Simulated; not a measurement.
## Electronic structure of C₃H₉Sc (SMILES [CH3][Sc]([CH3])[CH3]) in real space

```yaml
atoms:
  - { symbol: C, position_ang: [-0.6533, 1.8738, -0.6191] }
  - { symbol: C, position_ang: [1.6225, -0.1561, 1.4511] }
  - { symbol: C, position_ang: [-0.8518, -1.8131, -0.7613] }
  - { symbol: Sc, position_ang: [0.3249, -0.0435, -0.2924] }
  - { symbol: H, position_ang: [0.0518, 2.6933, -0.8563] }
  - { symbol: H, position_ang: [-1.1770, 2.1765, 0.3088] }
  - { symbol: H, position_ang: [-1.4138, 1.8445, -1.4213] }
  - { symbol: H, position_ang: [1.3605, -1.0172, 2.0941] }
  - { symbol: H, position_ang: [1.5392, 0.7573, 2.0697] }
  - { symbol: H, position_ang: [2.6940, -0.2691, 1.1937] }
  - { symbol: H, position_ang: [-0.5817, -2.2785, -1.7294] }
  - { symbol: H, position_ang: [-1.9265, -1.5573, -0.8255] }
  - { symbol: H, position_ang: [-0.7434, -2.5968, 0.0114] }
```

Geometry: PBE0-D4/def2-SVP.

Theory: isolated molecule in a Gaussian basis; Kohn-Sham density functional theory, functional PBE0.

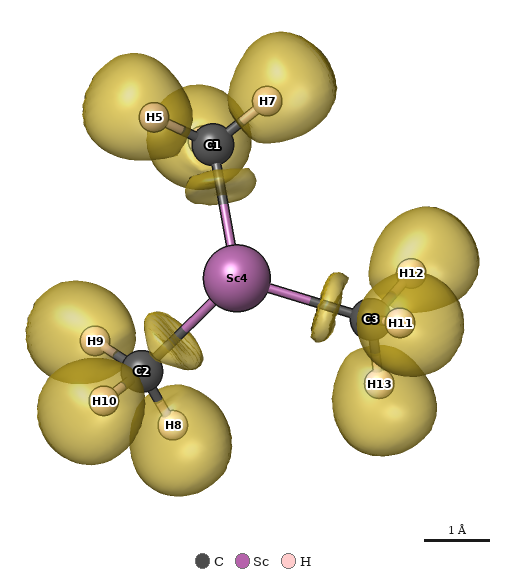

Figure 1. Isosurface of the ELF at 0.85 (yellow), seen at a tilt. Core shells and regions of very low density are left out.

Question: What do the ELF domains correspond to?

Answer: The ELF exceeds this value in nine regions around hydrogen nuclei and three lobes of the valence shell of C pointing towards Sc. Along the contacts the grid gives the following. C–Sc (2.18 Å): the ELF peaks at about 0.95 in the valence shell of C, 0.7 Å from its nucleus, and is about 0.50 at the midpoint. C–H (1.11 Å): the ELF climbs to about 1 towards the hydrogen, as it does in any bond to H: an ordinary covalent bond to hydrogen.

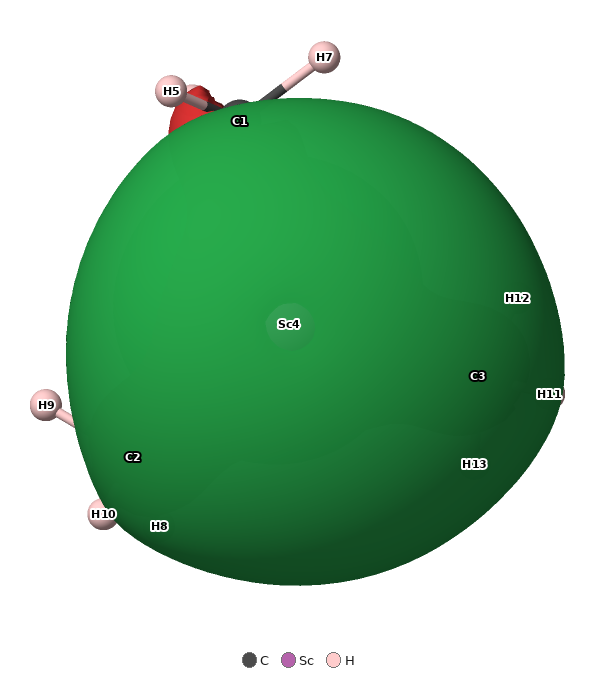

Figure 2. The LUMO at ±0.04 Å⁻³ᐟ² (green and red are the two phases), seen across its widest extent.

Question: Where does this orbital lie, and at what energy?

Answer: It lies mainly on Sc4 (about 90 %). Its energy is −1.76 eV.

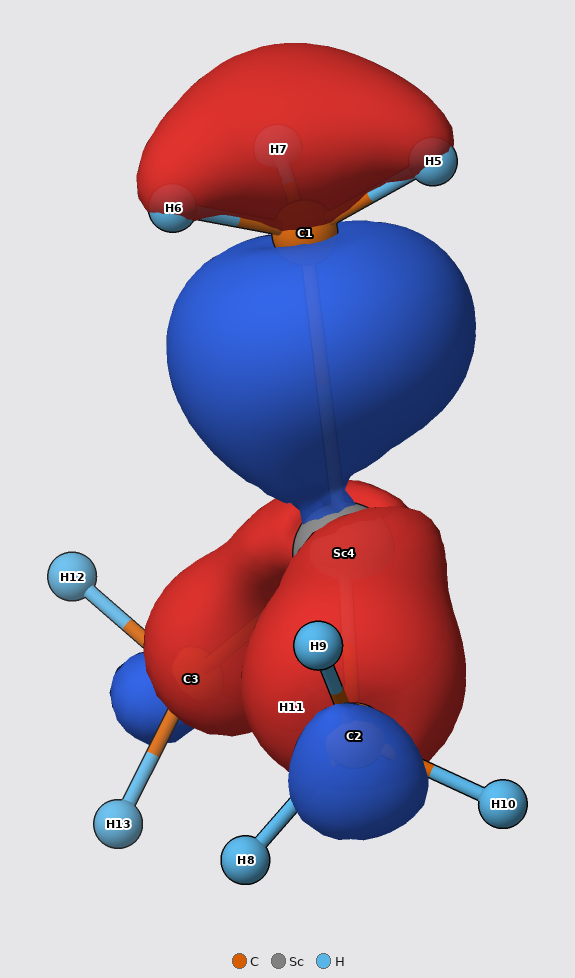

Figure 3. The HOMO−1 at ±0.15 Å⁻³ᐟ² (red and blue are the two phases), seen at an oblique angle.

Question: What is the character of this orbital?

Answer: Its weight (Hirshfeld) is mainly on C1 (about 40 %), Sc4 (about 25 %), C2 (about 10 %) and C3 (about 5 %). Its energy is −6.71 eV.

Time and hardware: the run behind this (13 atoms in its input) took 9.3 s on 2 threads of Arm Neoverse V2. Launch command: `dft run input.yaml --threads 2 --pin off --max-ram 5220MiB --events-out events.jsonl --progress --plain --runs-dir runs`. The host was shared, so the time is rough. The program was a development build.
